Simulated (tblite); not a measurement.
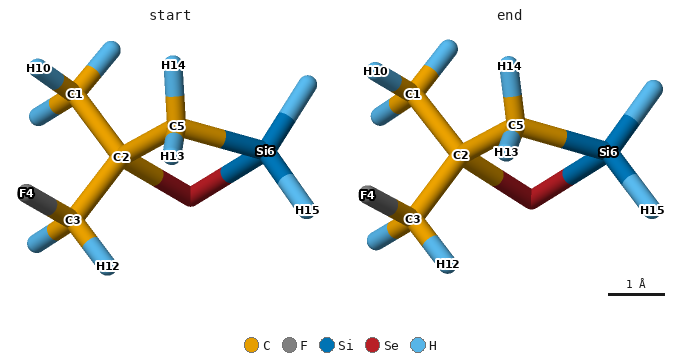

The structure of C4H9FSeSi before (left) and after (right) a relaxation, at one scale.

Style: stick. Shown at a tilt.

The calculation used tblite, GFN2-xTB geometry optimisation, gas phase. 

### Summarise the run.

An H atom moves most after the best rigid fit: 0.14 Å. By element the largest moves are H 0.14 Å, Si 0.05 Å, Se 0.05 Å, C 0.04 Å, F 0.03 Å. Among the contacts that change: C–Se 1.972 → 2.039 Å, Se–Si 2.249 → 2.298 Å, C–Si 1.854 → 1.903 Å, C–H 1.122 → 1.090 Å. Among the angles between lasting bonds that change: H–C–H 111.0° → 106.7°, Si–C–H 109.9° → 114.2°, H–Si–H 117.9° → 113.8°. After 48 geometry steps the energy has fallen by 0.217 eV. The run took 0.28 s on 1 thread of Arm Neoverse V2, with other jobs on the host.
